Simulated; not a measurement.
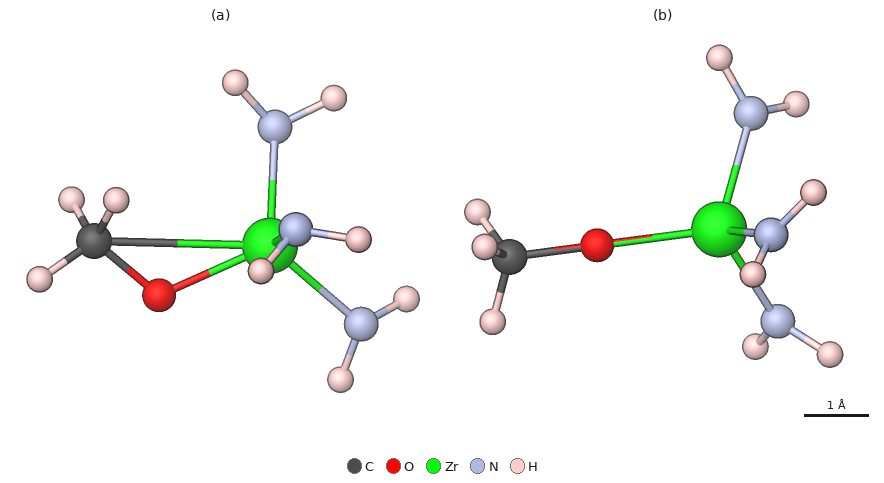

The structure of CH9N3OZr before (left) and after (right) a relaxation, at one scale.

A ball-and-stick model, seen at a tilt.

The start comes from GFN2-xTB.

The calculation used RKS PBE0-D4/def2-TZVP. Set-up: force threshold 0.005 eV/Å; at most 150 steps.

**Summarise the run.**

Over 37 accepted moves (41 points after the start) the energy falls by 73.4 kJ/mol. Largest force component: 1.2 eV/Å at the start, 0.00061 eV/Å at the end. The line search rejected the trial steps at points 11, 16, 17, 39 of the run, counted from 0. The forces were under the threshold at step 21 (counted from 0), but the run went on from there. An H atom moves most after the best rigid fit: 1.37 Å. By element the largest moves are H 1.37 Å, O 0.85 Å, N 0.62 Å, C 0.49 Å, Zr 0.34 Å. Near-neighbour distances that change, for instance: C–Zr 2.781 → 3.314 Å, O–Zr 1.906 → 1.928 Å, H–N 1.029 → 1.010 Å, C–O 1.399 → 1.385 Å. Among the angles between lasting bonds that change: C–O–Zr 113.7° → 179.9°, Zr–N–H 111.7° → 126.1°, Zr–N–H 114.3° → 126.1°. The run took 3.6 min on 4 threads of Arm Neoverse V2, on a shared host.
